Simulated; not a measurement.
Consider this structure.

```yaml
crystal:
  lattice:
    - [3.76651, 0.00000, 0.00000]
    - [0.00000, 3.76651, 0.00000]
    - [0.00000, 0.00000, 9.15786]
  atoms:
    - { symbol: W, position: [0.50000, 0.50000, 0.00000] }
    - { symbol: W, position: [0.50000, 0.00000, 0.25000] }
    - { symbol: W, position: [0.00000, 0.50000, 0.25000] }
    - { symbol: Se, position: [0.00000, 0.00000, 0.00000] }
    - { symbol: W, position: [0.00000, 0.00000, 0.50000] }
    - { symbol: W, position: [0.00000, 0.50000, 0.75000] }
    - { symbol: W, position: [0.50000, 0.00000, 0.75000] }
    - { symbol: Se, position: [0.50000, 0.50000, 0.50000] }
```

**Describe what this structure looks like.**

It has the composition W3Se. The atoms follow space group I4/mmm (No. 139); the Bravais lattice is body-centred tetragonal. Content of the cell: 6 W, 2 Se (Z = 2). Coordination numbers (contacts within bonding distance): W 4 to 8 (mean 6.7) and Se 12. Some metal-metal contacts may not be counted.

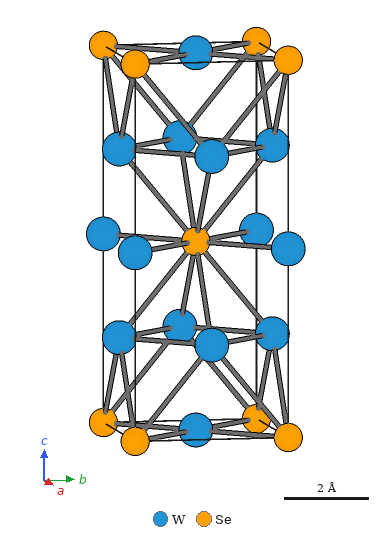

The figure gives a ball-and-stick picture of the atoms, viewed slightly off an axis. The parallelepiped is the conventional unit cell. Colours: tungsten blue, selenium orange.

It goes back to a textbook structure type filled with these elements (whether it is the usual form wasn't checked). A relaxation with the program, DFT PBE, scalar-relativistic, plane waves, PAW gave the geometry drawn.

Cost: the PBE cell relaxation behind this (4 atoms in its input) took 11 min of wall time on one thread of Intel Xeon at 2.5 GHz (Skylake/Cascade Lake), with a peak memory of 1 GiB. Command: `dft run input.yaml --threads 1 --pin off --max-ram 2560MiB --backend cpu --events-out ev --progress --plain --runs-dir out`. The host was shared with other jobs. The program was a development build.
